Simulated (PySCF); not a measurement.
Atomic calculation, with input and output: C⁺

C⁺, configuration 1s2 2s2 3s1, multiplicity 2. Computed at this level: unrestricted B3LYP, def2-TZVPPD, non-relativistic, point nucleus (PySCF).

**Input file**
```python
from pyscf import gto, scf, dft, mp, cc
import basis_set_exchange as bse
mol = gto.M(atom="C 0 0 0", charge=1, spin=1, symmetry="D2h",
            basis=gto.basis.parse(bse.get_basis("def2-TZVPPD", elements=["C"], fmt="nwchem")))
mf = dft.UKS(mol, xc="B3LYP")
mf.irrep_nelec = {'Ag': (3, 2)}
mf.kernel()
```

The script is an equivalent of what the driver set up; the driver started from orbitals of its own, so the log can be shorter than this script's would be, and it computed the properties (radii, ⟨L²⟩, response) afterwards. It held the occupations shell by shell, which the script's counts by irreducible representation don't always enforce.

**The program's output (extracts)**
```
damping factor = 0
level_shift factor = 0
DIIS = <class 'pyscf.scf.diis.CDIIS'>
diis_start_cycle = 1
diis_space = 10
diis_damp = 0
SCF conv_tol = 1e-09
SCF conv_tol_grad = None
number electrons alpha = 3  beta = 2
XC functionals = B3LYP
    P. J. Stephens, F. J. Devlin, C. F. Chabalowski, and M. J. Frisch.,  J. Phys. Chem. 98, 11623 (1994)
cycle= 1 E= -36.8937331170994  delta_E= -0.0016  |g|= 0.00297  |ddm|= 0.343
cycle= 2 E= -36.8937459317818  delta_E= -1.28e-05  |g|= 0.000345  |ddm|= 0.056
cycle= 3 E= -36.8937462479176  delta_E= -3.16e-07  |g|= 4.74e-05  |ddm|= 0.0107
cycle= 4 E= -36.8937462508128  delta_E= -2.9e-09  |g|= 4.34e-06  |ddm|= 0.00106
cycle= 5 E= -36.8937462508318  delta_E= -1.9e-11  |g|= 2.22e-07  |ddm|= 9.7e-05
converged SCF energy = -36.8937462508318  <S^2> = 0.7500334  2S+1 = 2.0000334
```

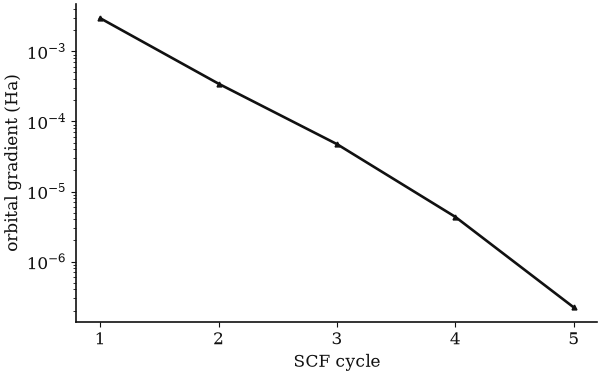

**Figure 1.** Convergence: orbital gradient against the SCF cycle. The residual falls at every step. It goes from 0.0030 to 2.2×10⁻⁷ in 5 steps.

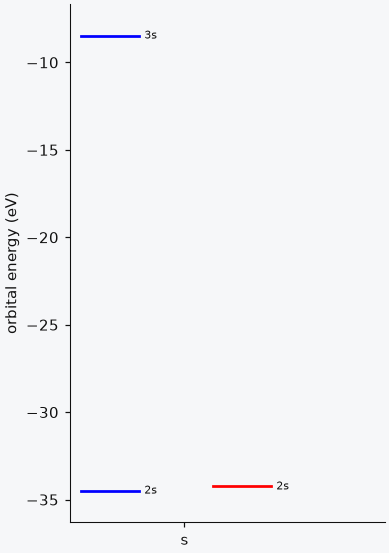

**Figure 2.** Orbital energies of the mean field, from the top down to −34.5 eV, by angular momentum, α spin at the left of each column and β at the right; ×n counts the orbitals under one label. Empty levels that the record names by l alone aren't drawn. The highest filled orbital is 3s α at −8.47 eV, the lowest empty one p α at −23.1 eV.

**Key numbers**

| quantity | value |
| --- | --- |
| outcome | converged |
| total energy | −36.893746 hartree |
| kinetic energy | 36.772174 hartree |
| ⟨S²⟩ | 0.750 |
| SCF iterations | 5 |
| hardware | 1 CPU thread, shared host |

**Remarks**

The driver held the occupations shell by shell, and empty p levels lie below the filled 3s. This is not the ground configuration of the species.
